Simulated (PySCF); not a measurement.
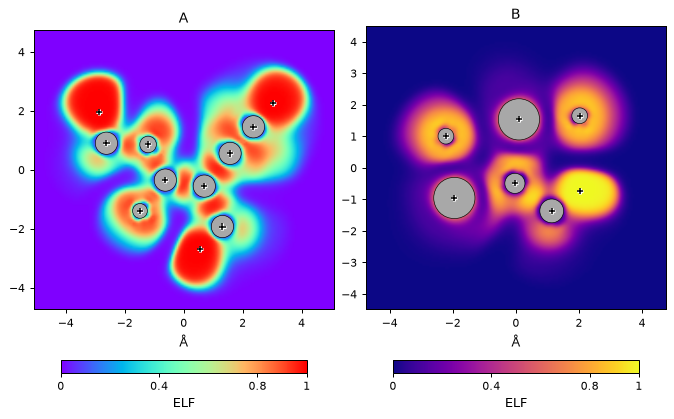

The ELF of 2 systems, each on a plane through atoms (crosses mark nuclei in the plane; grey discs cover the cores).

Method: CAM-B3LYP/def2-SVPD, SCF density, gas phase in PySCF.

System 1: C₆H₇FO (SMILES C#C/C(C)=C(/F)OC), the plane of atoms C3, C5 and O7. Geometry: GFN2-xTB.

```
atom    x (Å)    y (Å)    z (Å)
   C  -1.1286   2.7067   0.2862
   C  -0.9830   1.5175   0.2074
   C  -0.8875   0.1104   0.1172
   C  -2.1669  -0.6766   0.1253
   C   0.3181  -0.4624   0.0297
   F   0.4381  -1.8082  -0.0585
   O   1.4819   0.2072   0.0193
   C   2.6718  -0.5509  -0.0752
   H  -1.2316   3.7479   0.3541
   H  -2.7963  -0.3736  -0.7106
   H  -1.9644  -1.7414   0.0494
   H  -2.7176  -0.4835   1.0453
   H   3.4808   0.1754  -0.0643
   H   2.7041  -1.1266  -1.0046
   H   2.7769  -1.2338   0.7726
```

System 2: CH₃F₆NSn₂ ((F3Sn)2NMe), the plane of atoms Sn1, N5 and C6. Geometry: PBE0-D3(BJ)/def2-SVP; core potentials replace the inner electrons of Sn.

| atom | x (Å) | y (Å) | z (Å) |
| --- | --- | --- | --- |
| Sn | 1.8795 | -0.2257 | -0.2160 |
| F | 3.2294 | 1.1218 | -0.2056 |
| F | 2.8632 | -1.8341 | 0.0807 |
| F | 1.0529 | -0.2739 | -2.0162 |
| N | 0.0295 | 0.0705 | 0.4063 |
| C | -0.4883 | 0.1831 | 1.7635 |
| Sn | -1.1713 | 0.0405 | -1.2429 |
| F | -1.4548 | -1.6289 | -2.1282 |
| F | -1.1189 | 1.5175 | -2.4534 |
| F | -2.8430 | 0.3195 | -0.3210 |
| H | -0.3511 | -0.7436 | 2.3439 |
| H | -1.5686 | 0.3798 | 1.7009 |
| H | -0.0279 | 1.0212 | 2.3102 |

### Which map belongs to which system?

Panel A is system 1, C₆H₇FO: the plane holds C, F, O and H. C–C (1.20 Å): the ELF peaks at about 0.85 between the atoms: a short, multiple covalent bond. Panel B is system 2, CH₃F₆NSn₂: the plane holds Sn, F, N, C and H. C–N (1.46 Å): the ELF peaks at about 0.95 between the atoms: a shared electron pair.

Time and hardware: of two timed runs behind this (TDDFT CAM-B3LYP/def2-SVPD; inputs of 13 to 15 atoms), the shorter took 48 s of wall time and the longer 3.8 min, on one thread of Arm Neoverse V2. The hosts were shared with other jobs.
